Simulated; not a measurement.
# Work function of Na/Cu(111)

A slab of Na/Cu(111) between vacuum on both sides (RPBE, 7 × 7 k-points in the plane). The curve is the electrostatic potential energy of an electron, averaged over planes parallel to the surface; zero is the Fermi level.

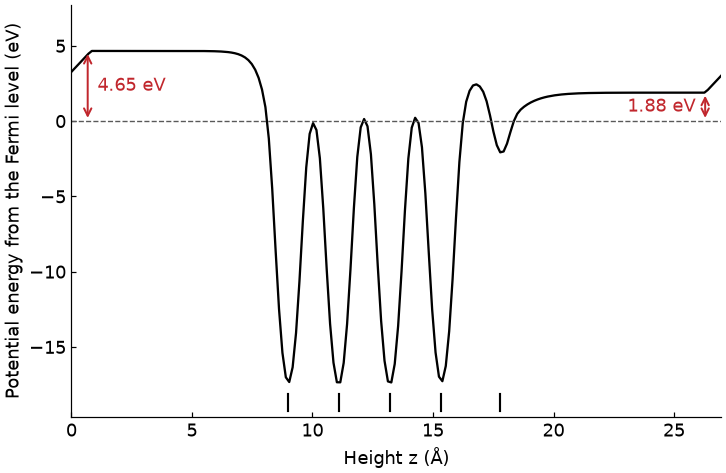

Away from the slab the potential is flat, and its height above the Fermi level is the work function: 1.88 eV on the upper face and 4.65 eV on the lower one. The difference of 2.77 eV is the step that the slab's dipole makes between its two sides. The kink at the cell's edge is the counter-step of the dipole correction. The ticks at the foot mark the five atomic layers, the adsorbate among them, 8.8 Å from the first to the last. There is one Na atom to 22.6 Å² of surface. Na sits on the upper face alone, in fcc hollows; whether it would rather sit elsewhere isn't told here. The lower face is bare. Near the atoms the curve depends on how their cores are smoothed; only its flat parts count here. With so few layers the work function can still change by about a tenth of an eV as the slab grows.

Values given without a source come from calculations.

Cost of the run (relaxation of atoms and DOS, RPBE, NaCu16, 17 atoms, k-mesh 7×7×1, cutoff 420 eV): 2.8 min of wall time on 4 threads of Arm Neoverse V2, shared host.
